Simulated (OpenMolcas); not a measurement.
# doublet CHFO+: a chain of runs

Aim: a single-point energy (ROHF/STO-3G), then a single-point energy (FCI/STO-3G) of doublet CHFO+. 

Program for the calculation: OpenMolcas 26.06.

4 further runs of the same task are left out: 1 for a known fault of the program, 3 set aside as unsound or not needed.

## 1. The structure to begin with

CHFO+: 4 atoms, total charge +1, spin state doublet. SMILES of the parent species: `O=CF`. The coordinates come from a PBE0-D4/def2-TZVP relaxation. That shape belongs to the parent species and isn't relaxed for this state.

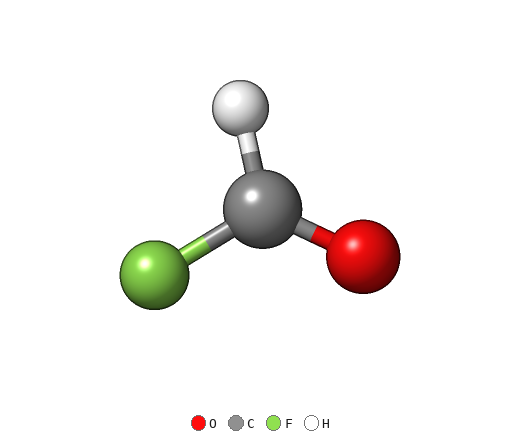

Viewed from a chosen angle; oxygen red, carbon grey, fluorine green, hydrogen white.

## 2. A single-point energy at ROHF/STO-3G (run 1)

File mol.xyz:

```xyz
4

O     -0.889340     0.201180     0.827740
C     -0.046400     0.067520     0.021620
F      0.585200    -1.091810    -0.181820
H      0.350540     0.823120    -0.667550
```

File step1.inp:

```
* CHFO Hartree-Fock

&GATEWAY
 BasLib
 $CurrDir
 Coord
 mol.xyz
 Basis
 STO-3G
 Group
 NoSym

&SEWARD

&SCF
 UHF
 Charge
 1
 Spin
 2
 PrOrbitals
 1 1

&RASSCF
 FileOrb
 $Project.UnaOrb
 Spin
 2
 Nactel
 1 0 0
 Inactive
 11
 Ras2
 1
 OutOrbitals
 Canonical
 OrbListing
 Nothing
```

The basis set STO-3G is read from a file made from the Basis Set Exchange's data (not shown).

Launch:

```
$ export MOLCAS_MEM=1860
$ pymolcas step1.inp > step1.log
```

Log:

```text
--- Start Module: gateway ---
[...]
--- Stop Module: gateway /rc=_RC_ALL_IS_WELL_ ---
[...]
      Basis functions           16
[...]
--- Start Module: scf ---
[...]
       Convergence after  21 Iterations
[...]
::    Total SCF energy                               -209.5184540066
[...]
      Total spin, S                                     0.5222672578
[...]
--- Stop Module: scf /rc=_RC_ALL_IS_WELL_ ---
--- Start Module: rasscf ---
[...]
      Number of active orbitals                  1
[...]
      Spin quantum number                      0.5
[...]
      Active orbitals                            1
[...]
      Number of CSFs                             1
[...]
      Number of root(s) required                 1
[...]
      Convergence after  9 iterations
[...]
      printout of CI-coefficients larger than  0.05 for root  1
      energy=    -209.513227
      conf/sym  1     Coeff  Weight
             1  u   1.00000 1.00000
      Natural orbitals and occupation numbers for root  1
      sym 1:   1.000000
      ************************************************************************************************************************
      *                                                    Final results                                                     *
[...]
::    RASSCF root number  1 Total energy:   -209.51322693
[...]
      Total electronic charge=   23.000000
      Total            charge=    1.000000
[...]
      Dipole Moment (debye):
      Origin of the operator (angstrom)=   -0.0690   -0.3309    0.1952
                   X=  4.8796E-02               Y=  2.3591E+00               Z= -9.4178E-01           Total=  2.5406E+00
      Center of Charge (angstrom)
[...]
--- Stop Module: rasscf /rc=_RC_ALL_IS_WELL_ ---
[...]
```

Wall time 2.1 s (1 thread of Arm Neoverse V2, shared host); peak memory 0.37 GiB.

## 3. A single-point energy at FCI/STO-3G (run 2)

mol.xyz is that of step 2.

File step2.inp:

```
>>> EXPORT MOLCAS_PRINT=2
&gateway
baslib
$CurrDir
coord
mol.xyz
basis
STO-3G
group
NoSym
&seward
&rasscf
fileorb
$CurrDir/step1.RasOrb
spin
2
nactel
17 0 0
inactive
3
ras2
13
ciroot
3 3 1
orblisting
Nothing
cionly
```

The basis set STO-3G is read from a file made from the Basis Set Exchange's data (not shown).

Launch:

```
$ export MOLCAS_MEM=1860
$ pymolcas step2.inp > step2.log
```

Log:

```text
--- Start Module: gateway ---
[...]
--- Stop Module: gateway /rc=_RC_ALL_IS_WELL_ ---
--- Start Module: seward ---
[...]
      Basis functions           16
--- Stop Module: seward /rc=_RC_ALL_IS_WELL_ ---
--- Start Module: rasscf ---
[...]
      Number of active orbitals                 13
[...]
      Spin quantum number                      0.5
[...]
      Active orbitals                           13
[...]
      Number of CSFs                        429429
[...]
      Number of root(s) required                 3
[...]
      printout of CI-coefficients larger than  0.05 for root  1
      energy=    -209.670329
      conf/sym  1111111111111     Coeff  Weight
             1  22222222u0000  -0.92966 0.86427
             4  2222222udu000   0.05397 0.00291
             8  22222220u2000  -0.08176 0.00668
            71  222222u220000   0.07629 0.00582
           281  22222u2220000  -0.09653 0.00932
           285  22222u2u2d000  -0.07581 0.00575
[...]
      Natural orbitals and occupation numbers for root  1
      sym 1:   1.998343   1.997082   1.982085   1.995865   1.936199   1.946352   1.972805   1.974174   1.015783   0.091144
               0.045480   0.024723   0.019965
      Natural orbitals and occupation numbers for root  2
      sym 1:   1.999009   1.995220   1.984530   1.976940   1.894146   1.981401   1.997756   1.018799   1.959980   0.095476
               0.052943   0.023959   0.019842
      Natural orbitals and occupation numbers for root  3
      sym 1:   1.999219   1.993956   1.983100   1.964180   1.990723   1.982147   1.028782   1.905887   1.949395   0.106944
               0.050924   0.024956   0.019785
[...]
::    RASSCF root number  1 Total energy:   -209.67032866
::    RASSCF root number  2 Total energy:   -209.61727525
::    RASSCF root number  3 Total energy:   -209.60579394
[...]
      Total electronic charge=   23.000000
      Total            charge=    1.000000
[...]
      Dipole Moment (debye):
      Origin of the operator (angstrom)=   -0.0690   -0.3309    0.1952
                   X=  1.6188E+00               Y=  8.1292E-02               Z= -1.6759E+00           Total=  2.3315E+00
      Center of Charge (angstrom)
[...]
--- Stop Module: rasscf /rc=_RC_ALL_IS_WELL_ ---
[...]
```

It took 3.7 min on 1 thread of Arm Neoverse V2, shared host; peak memory 0.37 GiB.

The roots found:

```csv
excited state,energy (eV)
1,1.444
2,1.756
```

## 4. Results

| quantity | value |
| --- | --- |
| run 1, ROHF/STO-3G: total energy | -209.51323 Eh |
| run 2, FCI/STO-3G: total energy | -209.67033 Eh |
| run 2, FCI/STO-3G: lowest excitation energy within this active space | 1.44 eV |

In words: Excitation energies in a minimal basis are rough.
